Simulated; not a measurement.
Run report: ZrMo₂C₂, single-point calculation

- system: ZrMo₂C₂ (P4/mmm, 5 atoms in the cell)
- method: DFT, PBE, plane waves, PAW, no spin polarisation

The structure was made by a generator, so it may or may not be a known phase. Figures and captions count atoms from 1; the log counts them from 0 in places.

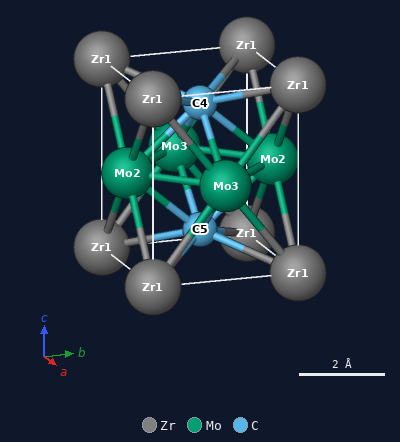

**Figure 1.** The input geometry (ball-and-stick view of the cell of the calculation, seen slightly off an axis; atoms are numbered from 1 in the order of the input). An atom can appear more than once, as a periodic image. Near neighbours in the periodic cell (some may lie outside the picture): Zr has 8 C at 2.67 Å and 8 Mo at 2.93 Å; Mo has 4 C at 2.39 Å, 4 Mo at 2.57 Å and 4 Zr at 2.93 Å; C has 1 C at 1.51 Å, 4 Mo at 2.39 Å and 4 Zr at 2.67 Å.

Input
```yaml
crystal:
  lattice:
    - [3.6287436121, 0.0, 0.0]
    - [0.0, 3.6287436121, 0.0]
    - [0.0, 0.0, 4.613935368]
  atoms:
    - { symbol: Zr, position: [0.0, 0.0, 0.0] }
    - { symbol: Mo, position: [0.5, 0.0, 0.5] }
    - { symbol: Mo, position: [0.0, 0.5, 0.5] }
    - { symbol: C, position: [0.5, 0.5, 0.8368706728] }
    - { symbol: C, position: [0.5, 0.5, 0.1631293272] }
basis:
  ecutwfc: 420
kpoints:
  mp_grid: { grid: [10, 10, 8] }
hamiltonian:
  xc: pbe
scf:
  occupations: { method: gaussian, width: 0.1 }
  convergence: { dr2_threshold: 1.0e-08 }
output:
  forces: true
  eigenvalues: true
  stress: true
```

Hardware: 1 thread of Intel Xeon @ 2.70GHz, 189 GiB of memory available, shared host.

Command:
```bash
dft run input.yaml --threads 1 --pin off --max-ram 2560MiB --backend cpu --events-out ev --progress --plain --runs-dir out
```

Log
```
Warning: output.stress: scf.convergence.dr2_threshold = 1e-8 eV is looser than the 5e-10 eV advised for a printed stress (1e-10 eV for each atom of the cell: 5). What an SCF threshold leaves in a stress goes as its square root, and in the free energy as the threshold itself, and one threshold admits the most on a small cell: of the crystals measured, under no hybrid functional and no lock of the moments, on runs that ended without the residual-converged pass, on stresses that held no estimate of that error, the worst erred by over 100 MPa in a component at 1e-7 eV an atom and by under 5 at 1e-10. Set scf.convergence.dr2_threshold to 5e-10 eV or tighter. The threshold is an SCF's pass mark: one that does not reach it within its budget of iterations ends unconverged, or closes short of it on a stop that the run arms, and scf.convergence.dr2_threshold's page says what that costs each kind of run
Engine: dft, x86_64-unknown-linux-gnu
Pseudopotentials: kind: paw
Pseudopotential: Zr, paw, valence charge 12, recommended cutoff 420 eV (normal), Zr.paw
Pseudopotential: Mo, paw, valence charge 14, recommended cutoff 420 eV (normal), Mo.paw
Pseudopotential: C, paw, valence charge 4, recommended cutoff 420 eV (normal), C.paw
Functional definition: PBE
  parameter kappa = 0.804
  parameter beta = 0.06672455060314922
  exchange = pbe_x(kappa = kappa, mu = beta*pi^2/3)
  correlation = pbe_c(beta = beta)
Crystal: 5 atoms, lattice volume = 60.755 Å³
Basis set: ecut = 420 eV, 1199 PW (Γ), exchange–correlation on 50×50×64 points (8 copies of the dense FFT grid, shifted against one another)
Bands: 29, of which v1, the nominal top of the filled ones, is band 24 counted from 1 (23 counted from 0)
Symmetry: 16 space group operations
Space group: P4/mmm (ITA 123), of the structure as read, at distance tolerance 3.9e-5 Å
k-points: 105 of 800
Non-local potential: Zr, projectors of the file, l = 0: 3, l = 1: 2, l = 2: 2, l = 3: 2
Non-local potential: Mo, projectors of the file, l = 0: 3, l = 1: 2, l = 2: 2, l = 3: 1
Non-local potential: C, projectors of the file, l = 0: 2, l = 1: 2, l = 2: 1
PAW form: soft (Blöchl's): semilocal exchange-correlation on the pseudo side does not see the compensation charge
PAW one-centre angular grid: Zr, 590 points (default); XC on 64 Gauss nodes
PAW one-centre angular grid: Mo, 590 points (default); XC on 64 Gauss nodes
PAW one-centre angular grid: C, 110 points (default); XC on 64 Gauss nodes
Initial density: superposition of atomic densities (neutral atoms: chi_scale 0, normalization atom), corrected by the library's trained network
Initial wavefunctions: pseudopotential atomic-orbital guess
Functional: x = pbe(κ = 0.804, μ = 0.2195149727645171), c = pbe(β = 0.06672455060314922)
SCF iter   1: F=—  HF=-14596.977572 eV  |F-HF|=—  |Δ(HF+E_count)|=         —  Δρ=8.10e-3  dr2=3.43e-2  ethr=1.77e-3  ⟨swp⟩=5.0  Hψ=11895  notcnv=0
preconditioner: auto → Kerker (q_TF=auto, 2.623 Å⁻¹)  [metal: Δε(μ)=0.006 eV  Ē_g=6.618 eV  σ=0.100 eV  W_gap=0.04  n_scr=18 (ndim 8)  ℏωp=23.3 eV  f_vac=0.000  D(μ)=3.10/eV (n_scr^D=28)]
SCF iter   2: F=—  HF=-14596.969855 eV  |F-HF|=—  |Δ(HF+E_count)|=   7.72e-3  Δρ=4.17e-3  dr2=1.12e-2  ethr=7.14e-5  ⟨swp⟩=1.2  Hψ=3933  notcnv=0
SCF iter   3: F=—  HF=-14596.966409 eV  |F-HF|=—  |Δ(HF+E_count)|=   3.45e-3  Δρ=7.36e-4  dr2=5.71e-4  ethr=2.34e-5  ⟨swp⟩=2.7  Hψ=5200  notcnv=0
SCF iter   4: F=—  HF=-14596.966268 eV  |F-HF|=—  |Δ(HF+E_count)|=   1.41e-4  Δρ=1.37e-4  dr2=1.34e-5  ethr=1.19e-6  ⟨swp⟩=2.0  Hψ=3833  notcnv=0
SCF iter   5: F=—  HF=-14596.966247 eV  |F-HF|=—  |Δ(HF+E_count)|=   2.14e-5  Δρ=3.07e-5  dr2=1.00e-6  ethr=2.80e-8  ⟨swp⟩=2.2  Hψ=4346  notcnv=0
SCF iter   6: F=—  HF=-14596.966245 eV  |F-HF|=—  |Δ(HF+E_count)|=   1.05e-6  Δρ=7.49e-6  dr2=3.28e-8  ethr=2.09e-9  ⟨swp⟩=2.0  Hψ=4175  notcnv=0
SCF iter   7: F=-14596.966245 eV  HF=-14596.966245 eV  |F-HF|=3.64e-11  |Δ(HF+E_count)|=   2.45e-9  Δρ=1.81e-6  dr2=1.25e-9  ethr=2.08e-11  ⟨swp⟩=5.7  Hψ=11019  notcnv=0
SCF 1 converged in 7 iterations: F = -14596.966245 eV  dr2 = 1.25e-9
  greatest PAW one-centre occupation: 0.998 electrons in one spin orbital (limit 2), on the Mo atom at site 2 (counted from 0), in its partial waves of l = 0
SCF converged after 7 iterations
Free energy (F): -14596.966245 eV
Harris-Foulkes:  -14596.966245 eV  (|F-HF|=3.64e-11)
Internal energy: -14596.950550 eV  (E = F + TS)
E sigma→0 (E₀):  -14596.958398 eV
Entropy (-TS):   -0.015696 eV (-3.139 meV/atom)
Fermi energy:    19.454166 eV
--- Per-component energies (eV) ---
  E_band       = -121.468617
  E_kinetic    = 1399.237028
  E_local      = -2402.889838  (includes V_loc(G=0)·N_el)
  E_nonlocal   = 419.328993
  E_hartree    = 808.166878
  E_xc         = -627.326161
  E_vxc        = -771.798009  (∫ρ·V_xc dr)
  E_paw        = -9555.027457  (= ΣΔE_a)
  E_vpaw       = -381.681209  (= ΣTr[D̂ρ^β])
  E_aug_tail   = 0.000094  (compensation charges beyond the density's cutoff)
  E_ewald      = -4638.440087
  E_smearing   = -0.015696  (= −TS)
  E_closure    = 0.000000  (closes the sum)
  Σ components = -14596.966245   (vs F -14596.966245, Δ=0.00e0)
--- Forces (eV/Å), atoms counted from 1 ---
  atom   1  Zr    -0.00000000    -0.00000000     0.00000000
  atom   2  Mo     0.00000000    -0.00000000     0.00000000
  atom   3  Mo     0.00000000     0.00000000     0.00000000
  atom   4  C      0.00000000     0.00000000     0.00013625
  atom   5  C      0.00000000     0.00000000    -0.00013625
  max |Σ_I F_I| component: 3.67e-29 eV/Å
--- Stress (GPa, compression-positive) ---
        0.007701       0.000000       0.000000
        0.000000       0.007701       0.000000
        0.000000       0.000000      -0.009244
  P = ⅓ Tr σ = 0.0021 GPa (0.021 kbar)
--- Band table (eV; the first three rows and the last of 105) ---
  k-point 0: bands = ["-41.9518", "-41.4990", "-29.9432", "-16.6131", "-16.6131", "-16.1243", "-15.6588", "-15.1969", "-15.1969", "-7.9826", "-7.9826", "-7.9455", "4.1388", "11.2114", "11.4751", "12.9736", "14.3871", "14.3871", "14.7623", "15.5279", "15.5279", "16.1494", "16.6302", "19.6679", "19.6679", "21.2422", "21.8378", "23.0188", "23.2312"]
  k-point 1: bands = ["-41.9517", "-41.4990", "-29.9438", "-16.6127", "-16.6127", "-16.1196", "-15.6593", "-15.1968", "-15.1968", "-7.9850", "-7.9850", "-7.9588", "4.2001", "10.3015", "12.4728", "13.0890", "14.2134", "14.2134", "14.7739", "15.8373", "15.8373", "16.2938", "16.6258", "19.8215", "19.8215", "21.1856", "21.6226", "22.6450", "23.0786"]
  k-point 2: bands = ["-41.9516", "-41.4990", "-29.9452", "-16.6117", "-16.6117", "-16.1081", "-15.6604", "-15.1964", "-15.1964", "-7.9910", "-7.9910", "-7.9910", "4.3594", "9.4321", "13.3904", "13.6137", "13.9389", "13.9389", "14.8022", "16.5237", "16.5237", "16.5564", "16.7090", "20.1704", "20.1704", "21.0518", "21.0822", "21.5399", "21.9816"]
  k-point 104: bands = ["-41.7204", "-41.7204", "-29.9226", "-16.9382", "-16.8143", "-15.8809", "-15.8809", "-15.0893", "-14.9893", "-8.1218", "-8.1218", "-7.9311", "4.5653", "11.0579", "13.0323", "14.0535", "14.0535", "14.3294", "14.5021", "14.5021", "16.5812", "16.5812", "19.1153", "19.1153", "20.6299", "21.0667", "21.4216", "22.2736", "22.4891"]
```

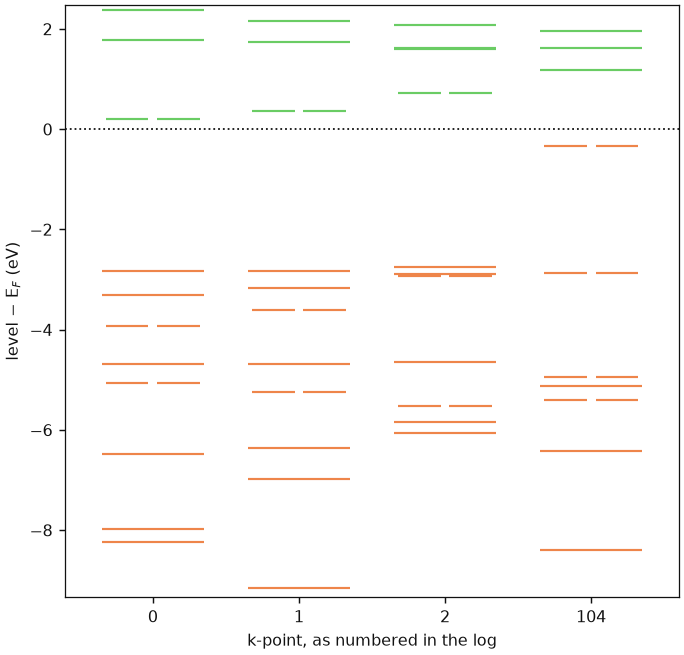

**Figure 2.** Kohn–Sham levels near the Fermi level (dotted) at the few k-points that the log prints; levels within 0.02 eV of each other stand side by side. The system is metallic on the full mesh.

Key numbers

| quantity | value |
| --- | --- |
| outcome | converged |
| space group (tolerance 0.01 Å) | P4/mmm (123) |
| electrons treated | 48 |
| free energy | −14596.9662 eV |
| Fermi energy | 19.454 eV |
| gap on the k-point mesh | none (metallic) |
| pressure | 0.00 GPa |
| largest force (length of the vector) | under 0.001 eV/Å |
| wall time | 9.4 s |
| peak memory | 0.46 GiB |

Remarks

Settings chosen away from the usual ones: scf.convergence.dr2_threshold set to 1e-08. The program warns: the SCF threshold is looser than advised for the printed stress.
